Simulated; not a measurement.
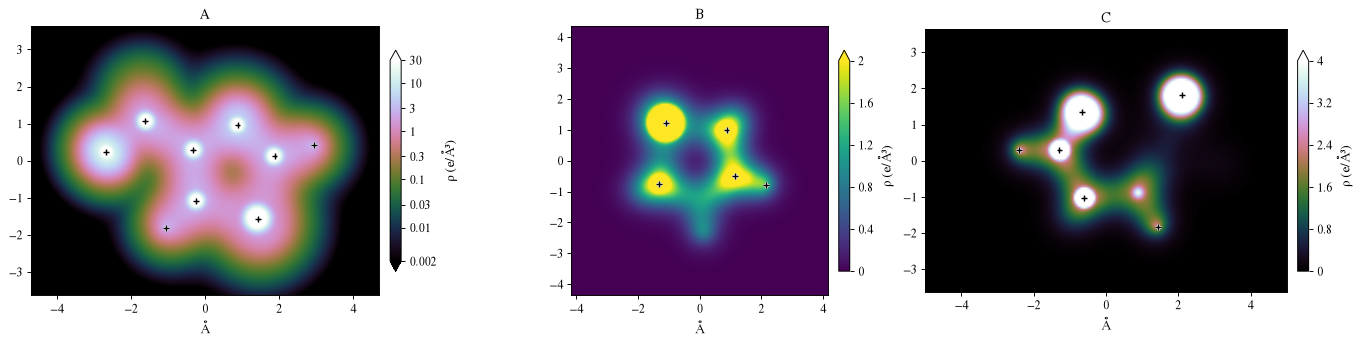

The electron density of 3 systems, each on a plane through atoms (crosses mark nuclei in the plane).

Computed with isolated molecule in a Gaussian basis; Kohn-Sham density functional theory, functional PBE0.

System 1: C₃H₅F₃OSi, the plane of atoms C2, C1 and O7. Geometry: r2SCAN-D4/def2-SVP.

```yaml
atoms:
  - { symbol: C, position_ang: [-1.5025, 1.2522, -0.8241] }
  - { symbol: C, position_ang: [-1.5459, -0.0011, 0.0022] }
  - { symbol: C, position_ang: [-0.2804, -0.1590, 0.8423] }
  - { symbol: F, position_ang: [1.5059, 2.1790, 1.1250] }
  - { symbol: F, position_ang: [0.7984, 0.8914, 3.1853] }
  - { symbol: F, position_ang: [-0.9634, 2.3645, 2.0757] }
  - { symbol: O, position_ang: [-0.6663, 2.1089, -0.6421] }
  - { symbol: Si, position_ang: [0.2614, 1.3758, 1.7394] }
  - { symbol: H, position_ang: [-2.2895, 1.3762, -1.6100] }
  - { symbol: H, position_ang: [-2.4529, 0.0753, 0.6347] }
  - { symbol: H, position_ang: [-1.7354, -0.8653, -0.6599] }
  - { symbol: H, position_ang: [-0.4081, -0.9528, 1.5953] }
  - { symbol: H, position_ang: [0.5619, -0.4722, 0.2003] }
```

System 2: C₄H₂F₃NS (SMILES FC(F)(F)c1cscn1), the plane of atoms C2, C3 and H10. Geometry: PBE-D3(BJ)/def2-SVP.

```yaml
atoms:
  - { symbol: C, position_ang: [-0.5112, 0.6049, -0.5176] }
  - { symbol: C, position_ang: [-1.9229, 0.0783, -0.5852] }
  - { symbol: C, position_ang: [-3.0280, 0.8456, -0.9037] }
  - { symbol: C, position_ang: [-3.4349, -1.5097, -0.4264] }
  - { symbol: F, position_ang: [0.2974, -0.0320, -1.3916] }
  - { symbol: F, position_ang: [-0.4820, 1.9278, -0.8141] }
  - { symbol: F, position_ang: [0.0184, 0.4461, 0.7143] }
  - { symbol: N, position_ang: [-2.1601, -1.2450, -0.3181] }
  - { symbol: S, position_ang: [-4.4418, -0.1420, -0.8674] }
  - { symbol: H, position_ang: [-3.0679, 1.9124, -1.1495] }
  - { symbol: H, position_ang: [-3.8832, -2.5008, -0.2621] }
```

System 3: C₄H₇FSe, the plane of atoms C3, Se6 and C4. Geometry: PBE-D3(BJ)/def2-SVP.

```yaml
atoms:
  - { symbol: C, position_ang: [-0.6120, -0.6530, 2.5040] }
  - { symbol: C, position_ang: [-1.6855, -0.4367, 1.4412] }
  - { symbol: C, position_ang: [-1.0156, -0.5764, 0.0757] }
  - { symbol: C, position_ang: [0.5740, 0.2614, 2.2058] }
  - { symbol: F, position_ang: [-0.1938, -1.9852, 2.4467] }
  - { symbol: Se, position_ang: [0.7010, 0.4146, 0.2260] }
  - { symbol: H, position_ang: [-1.0000, -0.4719, 3.5326] }
  - { symbol: H, position_ang: [-2.1089, 0.5821, 1.5666] }
  - { symbol: H, position_ang: [-2.5094, -1.1695, 1.5716] }
  - { symbol: H, position_ang: [-1.6101, -0.1380, -0.7472] }
  - { symbol: H, position_ang: [-0.7925, -1.6359, -0.1523] }
  - { symbol: H, position_ang: [1.5035, -0.1746, 2.6178] }
  - { symbol: H, position_ang: [0.4185, 1.2684, 2.6389] }
```

Match each panel to its system.

Answer. Panel A is system 2, C₄H₂F₃NS: the plane holds C, F, N, S and H. C–N (1.31 Å): the density is about 2.6 e/Å³ at the midpoint. Panel B is system 3, C₄H₇FSe: the plane holds C, Se and H. C–C (1.53 Å): ρ is about 1.7 e/Å³ halfway. Panel C is system 1, C₃H₅F₃OSi: the plane holds C, F, O and H. C–O (1.21 Å): ρ at the midpoint is about 3.3 e/Å³.

Timing: 3 timed runs behind this (inputs of 11 to 13 atoms) took 6 to 7.2 s of wall time each, on 4 threads of Arm Neoverse V1. Launch command: `dft run input.yaml --threads 4 --pin off --max-ram 7830MiB --events-out events.jsonl --progress --plain --runs-dir runs`. The hosts were shared with other jobs. The program was a development build.
